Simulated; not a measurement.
# CH₅GeNSSi (SMILES [SiH3][S][GeH]1[CH]=[N]1): what the fields show

Input file:

```
crystal:
  periodic: [false, false, false]
  atoms:
    - { symbol: Si, position_ang: [-1.9252, 0.2928, -0.3459] }
    - { symbol: S, position_ang: [-0.6449, -1.3277, -0.6247] }
    - { symbol: Ge, position_ang: [1.124, -0.034, -0.4358] }
    - { symbol: C, position_ang: [2.0686, -0.5407, 1.0529] }
    - { symbol: "N", position_ang: [1.373, 0.6842, 1.149] }
    - { symbol: H, position_ang: [-1.73, 1.3551, -1.4081] }
    - { symbol: H, position_ang: [-1.7236, 0.9455, 0.9677] }
    - { symbol: H, position_ang: [-3.3252, -0.1156, -0.4544] }
    - { symbol: H, position_ang: [2.2789, 0.0147, -1.4525] }
    - { symbol: H, position_ang: [2.5875, -1.3255, 1.5548] }
basis:
  gaussian:
    orbitals: def2-SVPD
hamiltonian:
  xc: pbe0
  dispersion: d3bj
output:
  orbitals: {}
```

Launched as:

```sh
python energy.py
```

Method: SCF PBE0, Gaussian basis.

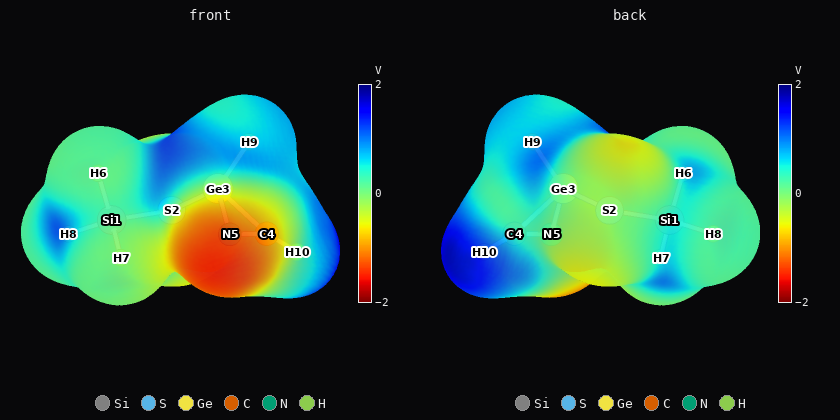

Figure 1. The electrostatic potential painted on the density surface at 0.002 e/bohr³, seen from the front and from behind; red is negative and blue positive.

> Which sites attract a positive test charge, and which a negative one?

A positive charge is drawn to the negative regions and a negative charge to the positive ones. The most negative region (about −1.5 V) lies over N5, the most positive (about +1.7 V) over H10. N5 is a likely acceptor of a hydrogen bond.

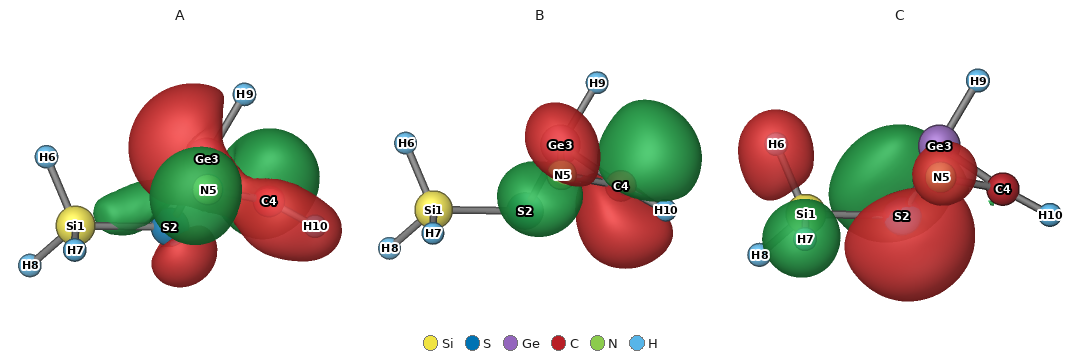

Figure 2. Three frontier orbitals at ±0.1 Å⁻³ᐟ² (green and red are the two phases), in no order.

> Which picture is the HOMO−1, the HOMO and the LUMO?

C is the HOMO−1 (−7.77 eV). By Hirshfeld shares it lies mainly on S2 (about 65 %), Si1 (about 10 %) and Ge3 (about 5 %). A is the HOMO (−6.78 eV). It lies mainly on N5 (about 30 %), C4 (about 25 %), Ge3 (about 25 %) and S2 (about 10 %). B is the LUMO (−2.06 eV). Its weight (Hirshfeld) is mainly on C4 (about 45 %), N5 (about 30 %), Ge3 (about 10 %) and H10 (about 5 %); π-antibonding (π*) across C4–N5.

> What is the HOMO–LUMO gap?

4.72 eV between the orbital energies.

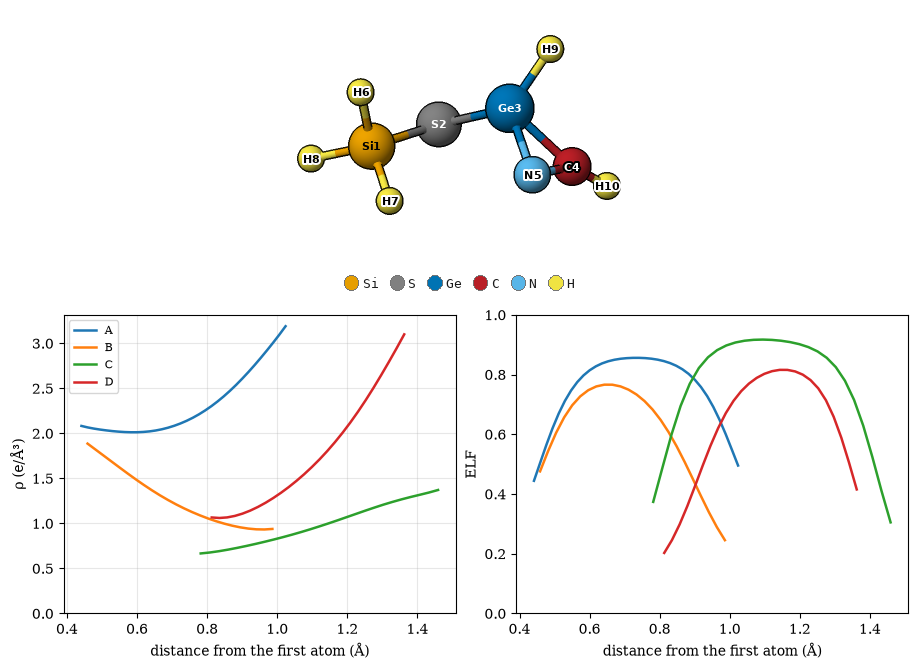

Figure 3. Total electron density and ELF along straight lines between neighbouring atoms. The curves leave out the atomic cores. The structure is drawn too.

> Which curve belongs to which contact (C–Ge, C–N, Ge–N and Si–S)? The first atom named is at distance zero.

Curve A: C–N (1.41 Å): ρ is about 2.1 e/Å³ halfway; the ELF peaks at about 0.85 between the atoms: a shared electron pair. Curve B: C–Ge (1.83 Å): ρ at the midpoint is about 0.94 e/Å³; the ELF peaks at about 0.75 in the valence shell of C, 0.6 Å from its nucleus, and is about 0.40 at the midpoint. Curve C: Si–S (2.08 Å): ρ is about 0.88 e/Å³ halfway; the ELF peaks at about 0.90 between the atoms, as expected for localised, covalent bonding. Curve D: Ge–N (1.76 Å): ρ is about 1.1 e/Å³ halfway; the ELF peaks at about 0.80 in the valence shell of N, 0.6 Å from its nucleus, and is about 0.35 at the midpoint.

Cost: the run behind this (10 atoms in its input) needed 12 s of wall time on one thread of Arm Neoverse V1. The host was shared, and the program was a development build.
